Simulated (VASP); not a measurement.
MgS: potential calculation

System: MgS (2 atoms in the cell).
Method: Kohn-Sham DFT of a periodic cell, PBEsol, VASP PAW PBE potentials, recommended, no spin polarisation (VASP 6.6.1).

The structure was built on a prototype by a generator; it need not be a known phase.

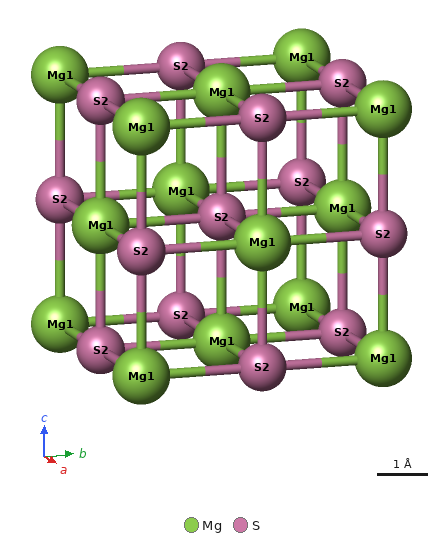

**Figure 1.** The structure (ball-and-stick view of the cell 4 times as large as that of the calculation, set on its symmetry axes, seen slightly off an axis; atoms are numbered from 1 in the order of the input). Near neighbours in the crystal (not all of them lie inside the picture): Mg has 6 S at 2.59 Å; S has 6 Mg at 2.59 Å.

**INCAR**
```
SYSTEM = MgS
ALGO     = Normal         ! electronic algorithm
EDIFF    = 1E-6           ! SCF threshold, eV
ENCUT    = 520            ! plane-wave cutoff, eV
GGA      = PS             ! functional
ISIF     = 2              ! what is computed and relaxed
ISMEAR   = 0              ! smearing method
LASPH    = .True.         ! aspherical terms in the spheres
LCHARG   = .True.         ! write CHGCAR
LREAL    = .False.        ! projectors in reciprocal space
LVHAR    = .True.       
LWAVE    = .False.        ! write WAVECAR
NELM     = 80             ! most SCF steps
PREC     = Accurate       ! precision mode
SIGMA    = 0.02           ! smearing width, eV
```

**KPOINTS**
```
k-points
0
Gamma
  10 10 10
  0 0 0
```

**POSCAR**
```
MgS                                     
1.0
    0.0000000000      2.5891052662      2.5891052662
    2.5891052662     -0.0000000000      2.5891052662
    2.5891052662      2.5891052662     -0.0000000000
  Mg              S             
     1     1
Direct
     0.0000000000000000    0.0000000000000000    0.0000000000000000
     0.5000000000000000    0.5000000000000000    0.5000000000000000
```

Machine: 1 thread of Intel Xeon @ 2.90GHz (Ice Lake), 360 GiB of memory available, shared host.

Command:
```bash
cat potpaw_PBE.64/Mg/POTCAR potpaw_PBE.64/S/POTCAR > POTCAR
mpirun -np 1 vasp_std > vasp.out
```

**OSZICAR**
```
N       E                     dE             d eps       ncg     rms          rms(c)
DAV:   1     0.218056729975E+02    0.21806E+02   -0.37769E+03   784   0.822E+02
DAV:   2    -0.849379264528E+01   -0.30299E+02   -0.28044E+02  1000   0.105E+02
DAV:   3    -0.943722371092E+01   -0.94343E+00   -0.94343E+00   920   0.252E+01
DAV:   4    -0.944112231203E+01   -0.38986E-02   -0.38986E-02  1216   0.182E+00
DAV:   5    -0.944112804244E+01   -0.57304E-05   -0.57301E-05   952   0.539E-02    0.417E+00
DAV:   6    -0.911936224103E+01    0.32177E+00   -0.80983E-01   784   0.441E+00    0.315E+00
DAV:   7    -0.907798988643E+01    0.41372E-01   -0.20086E-01   984   0.233E+00    0.197E+00
DAV:   8    -0.907542593661E+01    0.25639E-02   -0.88330E-03   864   0.755E-01    0.690E-01
DAV:   9    -0.907530590889E+01    0.12003E-03   -0.38064E-04   968   0.153E-01    0.238E-01
DAV:  10    -0.907530907768E+01   -0.31688E-05   -0.46291E-05  1024   0.423E-02    0.533E-02
DAV:  11    -0.907531073014E+01   -0.16525E-05   -0.85345E-07   928   0.806E-03    0.140E-02
DAV:  12    -0.907531056566E+01    0.16448E-06   -0.57451E-08   416   0.147E-03
   1 F= -.90753106E+01 E0= -.90753106E+01  d E =-.845478E-28
```

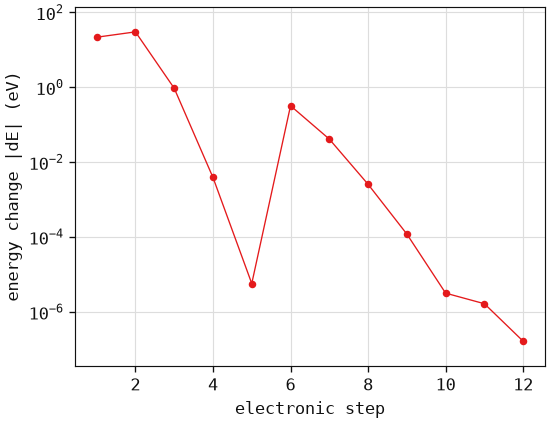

**Figure 2.** Convergence of the self-consistent field: energy change |dE| against the electronic step. It takes 12 electronic steps. The density is held fixed in the first few steps, and dE rises again when its update begins.

**Parts of OUTCAR**
```
SYSTEM = MgS
   EDIFF = 1E-6
   ENCUT = 520
   GGA = PS
   ISIF = 2
   ISMEAR = 0
   LASPH = .True.
   LREAL = .False.
   NELM = 80
   PREC = Accurate

 ion  position               nearest neighbor table
   1  0.000  0.000  0.000-   2 2.59   2 2.59   2 2.59   2 2.59   2 2.59   2 2.59
   2  0.500  0.500  0.500-   1 2.59   1 2.59   1 2.59   1 2.59   1 2.59   1 2.59

  LATTYP: Found a face centered cubic cell.
 ALAT       =     5.1782105324

  Lattice vectors:

 A1 = (   0.0000000000,   2.5891052662,   2.5891052662)
 A2 = (   2.5891052662,   0.0000000000,   2.5891052662)
 A3 = (   2.5891052662,   2.5891052662,   0.0000000000)

Analysis of symmetry for initial positions (statically):
=====================================================================
 Subroutine PRICEL returns:
 Original cell was already a primitive cell.

 Routine SETGRP: Setting up the symmetry group for a
 face centered cubic supercell.

 Subroutine GETGRP returns: Found 48 space group operations
 (whereof 48 operations were pure point group operations)
 out of a pool of 48 trial point group operations.

The static configuration has the point symmetry O_h .

Analysis of symmetry for dynamics (positions and initial velocities):
=====================================================================
 Subroutine PRICEL returns:
 Original cell was already a primitive cell.

 Routine SETGRP: Setting up the symmetry group for a
 face centered cubic supercell.

 Subroutine GETGRP returns: Found 48 space group operations
 (whereof 48 operations were pure point group operations)
 out of a pool of 48 trial point group operations.

The dynamic configuration has the point symmetry O_h .

 Subroutine INISYM returns: Found 48 space group operations
 (whereof 48 operations are pure point group operations),
 and found     1 'primitive' translations

----------------------------------------------------------------------------------------

                                     Primitive cell

  volume of cell :      34.7120

  direct lattice vectors                    reciprocal lattice vectors
     0.000000000  2.589105266  2.589105266    -0.193116907  0.193116907  0.193116907
     2.589105266  0.000000000  2.589105266     0.193116907 -0.193116907  0.193116907
     2.589105266  2.589105266  0.000000000     0.193116907  0.193116907 -0.193116907

  length of vectors
     3.661547782  3.661547782  3.661547782     0.334488294  0.334488294  0.334488294

  position of ions in fractional coordinates (direct lattice)
     0.000000000  0.000000000  0.000000000
     0.500000000  0.500000000  0.500000000

  ion indices of the primitive-cell ions
   primitive index   ion index
                 1           1
                 2           2

----------------------------------------------------------------------------------------

 KPOINTS: k-points

Automatic generation of k-mesh.
 Grid dimensions read from file:
 generate k-points for:   10   10   10

 Generating k-lattice:

  Cartesian coordinates                     Fractional coordinates (reciprocal lattice)
    -0.019311691  0.019311691  0.019311691     0.100000000  0.000000000  0.000000000
     0.019311691 -0.019311691  0.019311691     0.000000000  0.100000000  0.000000000
     0.019311691  0.019311691 -0.019311691     0.000000000  0.000000000  0.100000000

  Length of vectors
     0.033448829  0.033448829  0.033448829

  Shift w.r.t. Gamma in fractional coordinates (k-lattice)
     0.000000000  0.000000000  0.000000000

 Subroutine IBZKPT returns following result:
 ===========================================

 Found     47 irreducible k-points:

 Following reciprocal coordinates:
            Coordinates               Weight
  0.000000  0.000000  0.000000      1.000000
  0.100000  0.000000  0.000000      8.000000
  0.200000  0.000000  0.000000      8.000000
  0.300000  0.000000  0.000000      8.000000
  0.400000  0.000000  0.000000      8.000000
  0.500000  0.000000  0.000000      4.000000
  0.100000  0.100000  0.000000      6.000000
  0.200000  0.100000  0.000000     24.000000
  0.300000  0.100000  0.000000     24.000000
  0.400000  0.100000  0.000000     24.000000
  0.500000  0.100000  0.000000     24.000000
 -0.400000  0.100000  0.000000     24.000000
 -0.300000  0.100000  0.000000     24.000000
 -0.200000  0.100000  0.000000     24.000000
 -0.100000  0.100000  0.000000     12.000000
  0.200000  0.200000  0.000000      6.000000
  0.300000  0.200000  0.000000     24.000000
  0.400000  0.200000  0.000000     24.000000
  0.500000  0.200000  0.000000     24.000000
 -0.400000  0.200000  0.000000     24.000000
 -0.300000  0.200000  0.000000     24.000000
 -0.200000  0.200000  0.000000     12.000000
  0.300000  0.300000  0.000000      6.000000
  0.400000  0.300000  0.000000     24.000000
 [... further k-points ...]
   k-points           NKPTS =     47   k-points in BZ     NKDIM =     47   number of bands    NBANDS=      8
   number of dos      NEDOS =    301   number of ions     NIONS =      2
   total plane-waves  NPLWV =  21952
   dimension x,y,z NGX =    28 NGY =   28 NGZ =   28
   dimension x,y,z NGXF=    56 NGYF=   56 NGZF=   56
   ions per type =               1   1
   NGX,Y,Z   is equivalent  to a cutoff of  12.71, 12.71, 12.71 a.u.
   NGXF,Y,Z  is equivalent  to a cutoff of  25.43, 25.43, 25.43 a.u.
 SYSTEM =  MgS
   PREC   = accura    normal or accurate (medium, high low for compatibility)
   ISTART =      0    job   : 0-new  1-cont  2-samecut
   ICHARG =      2    charge: 1-file 2-atom 10-const
   ISPIN  =      1    spin polarized calculation?
   LNONCOLLINEAR =      F non collinear calculations
   LSORBIT =      F    spin-orbit coupling
   LASPH  =      T    aspherical Exc in radial PAW
   ENCUT  =  520.0 eV  38.22 Ry    6.18 a.u.   6.81  6.81  6.81*2*pi/ulx,y,z
   NELM   =     80;   NELMIN=  2; NELMDL= -5     # of ELM steps
   EDIFF  = 0.1E-05   stopping-criterion for ELM
   LREAL  =      F    real-space projection
   EDIFFG = 0.1E-04   stopping-criterion for IOM
   NSW    =      0    number of steps for IOM
   IBRION =     -1    ionic relax: 0-MD 1-quasi-New 2-CG
   NFREE  =      0    steps in history (QN), initial steepest desc. (CG)
   ISIF   =      2    stress and relaxation
   ISYM   =      2    0-nonsym 1-usesym 2-fastsym
   POTIM  = 0.5000    time-step for ionic-motion
   TEBEG  =    0.0;   TEEND  =   0.0 temperature during run
   PSTRESS=    0.0 pullay stress
   NELECT =       8.0000    total number of electrons
   NUPDOWN=      -1.0000    fix difference up-down
   EMIN   =  10.00;   EMAX   =-10.00  energy-range for DOS
   EFERMI =   0.00;   METHOD = LEGACY
   ISMEAR =     0;   SIGMA  =   0.02  broadening in eV -4-tet -1-fermi 0-gaus
   EFERMI_NEDOS =   21; number of points for ismear=-14 and -15
   IALGO  =     38    algorithm
   IMIX   =      4    mixing-type and parameters
     AMIX     =   0.40;   BMIX     =  1.00
     AMIX_MAG =   1.60;   BMIX_MAG =  1.00
  volume/ion in A,a.u.               =      17.36       117.12
  Fermi-wavevector in a.u.,A,eV,Ry     =   1.003718  1.896752 13.707192  1.007450
  Thomas-Fermi vector in A             =   2.136288
   LORBIT       =      0    0 simple, 1 ext, 2 COOP (PROOUT), +10 PAW based schemes
   GGA     = PS    functional components
   LHFCALC =     F    Hartree Fock is set to
   AEXX    =    0.0000 exact exchange contribution
   IVDW    =     0    specifies the selected vdW correction
   LEPSILON=     F    determine dielectric tensor
   LRPA    =     F    only Hartree local field effects (RPA)
 non-spin polarized calculation
 Gauss-broadening in eV      SIGMA  =   0.02
  energy-cutoff  :      520.00
  volume of cell :       34.71
 maximum number of plane-waves:       951
   NGX = 13   NGY = 13   NGZ = 13

 number of electron       7.9999999 magnetization

 Free energy of the ion-electron system (eV)
  ---------------------------------------------------
  ext. energy  EPLUGINS =         0.00000000
  ---------------------------------------------------
  free energy    TOTEN  =        -9.07531057 eV

  energy without entropy =       -9.07531057  energy(sigma->0) =       -9.07531057

 E-fermi :   3.9530     XC(G=0):  -9.8968     alpha+bet :-10.8220

 val. band max:        3.8055860790   @ k =   0.0000   0.0000   0.0000
 cond. band min:       6.5399733069   @ k =   0.5000   0.5000   0.0000
 fundamental gap:      2.7343872279
 Fermi energy:         3.9530263878

 k-point     1 :       0.0000    0.0000    0.0000
  band No.  band energies     occupation
      1      -8.9616      2.00000
      2       3.8056      2.00000
      3       3.8056      2.00000
      4       3.8056      2.00000
      5       7.5130      0.00000
      6      11.6506      0.00000
      7      11.6506      0.00000
      8      11.6506      0.00000

 k-point     2 :       0.1000    0.0000    0.0000
  band No.  band energies     occupation
      1      -8.8608      2.00000
      2       3.0583      2.00000
      3       3.7356      2.00000
      4       3.7356      2.00000
      5       8.1016      0.00000
      6      11.3888      0.00000
      7      11.8417      0.00000
      8      11.8417      0.00000

 k-point     3 :       0.2000    0.0000    0.0000
  band No.  band energies     occupation
      1      -8.5758      2.00000
      2       1.6401      2.00000
      3       3.5656      2.00000
      4       3.5656      2.00000
      5       8.7019      0.00000
      6      11.5725      0.00000
      7      11.8362      0.00000
      8      11.8362      0.00000

 k-point     4 :       0.3000    0.0000    0.0000
  band No.  band energies     occupation
      1      -8.1684      2.00000
      2       0.2536      2.00000
      3       3.3775      2.00000
      4       3.3775      2.00000
      5       8.5704      0.00000
      6      11.2611      0.00000
      7      11.2611      0.00000
      8      12.7713      0.00000

 k-point     5 :       0.4000    0.0000    0.0000
  band No.  band energies     occupation
      1      -7.7724      2.00000
      2      -0.7751      2.00000
      3       3.2395      2.00000
      4       3.2395      2.00000
      5       8.3233      0.00000
      6      10.8084      0.00000
      7      10.8084      0.00000
      8      13.8486      0.00000

 [... the levels of 18 k-points are left out ...]

 k-point    24 :       0.4000    0.3000    0.0000
  band No.  band energies     occupation
      1      -7.6257      2.00000
      2       0.0993      2.00000
      3       2.1065      2.00000
      4       2.3926      2.00000
      5       7.7090      0.00000
      6       8.8711      0.00000
      7      13.2915      0.00000
      8      14.3181      0.00000

 [... further k-points ...]

------------------------ aborting loop because EDIFF is reached ----------------------------------------

  FORCE on cell =-STRESS in cart. coord.  units (eV):
  Direction    XX          YY          ZZ          XY          YZ          ZX
  --------------------------------------------------------------------------------------
  -------------------------------------------------------------------------------------
  Total       -0.0062523     -0.0062523     -0.0062523      0.0000000      0.0000000     -0.0000000
  in kB       -0.2885852     -0.2885852     -0.2885852      0.0000000      0.0000000     -0.0000000
  external PRESSURE =      -0.2885852 kB  Pullay stress =       0.0000000 kB

 VOLUME and BASIS-vectors are now :
 -----------------------------------------------------------------------------
  energy-cutoff  :      520.00
  volume of cell :       34.71
      direct lattice vectors                 reciprocal lattice vectors
     0.000000000  2.589105266  2.589105266    -0.193116907  0.193116907  0.193116907
     2.589105266  0.000000000  2.589105266     0.193116907 -0.193116907  0.193116907
     2.589105266  2.589105266  0.000000000     0.193116907  0.193116907 -0.193116907

 POSITION                                       TOTAL-FORCE (eV/Angst)
 -----------------------------------------------------------------------------------
      0.00000      0.00000      0.00000         0.000000      0.000000      0.000000
      2.58911      2.58911      2.58911        -0.000000     -0.000000     -0.000000
 -----------------------------------------------------------------------------------
    total drift:                                0.000000      0.000000      0.000000

  FREE ENERGIE OF THE ION-ELECTRON SYSTEM (eV)
  ---------------------------------------------------
  free  energy   TOTEN  =        -9.0753105657 eV

  energy  without entropy=       -9.0753105657  energy(sigma->0) =       -9.07531057
```

**CONTCAR**
```
MgS
   1.00000000000000
     0.0000000000000000    2.5891052661999998    2.5891052661999998
     2.5891052661999998    0.0000000000000000    2.5891052661999998
     2.5891052661999998    2.5891052661999998    0.0000000000000000
  Mg              S
     1     1
Direct
     0.0000000000000000    0.0000000000000000    0.0000000000000000
     0.5000000000000000    0.5000000000000000    0.5000000000000000

  0.00000000E+00  0.00000000E+00  0.00000000E+00
  0.00000000E+00  0.00000000E+00  0.00000000E+00
```

**Key numbers**

- outcome: converged
- space group (tolerance 0.01 Å): Fm-3m (225)
- electrons treated: 8
- free energy: −9.0753 eV
- Fermi energy of the self-consistent step: 3.953 eV
- gap on the k-point mesh: 2.73 eV
- pressure: −0.03 GPa
- largest force (length of the vector): under 0.001 eV/Å
- wall time: 22 s
- peak memory: 0.16 GiB
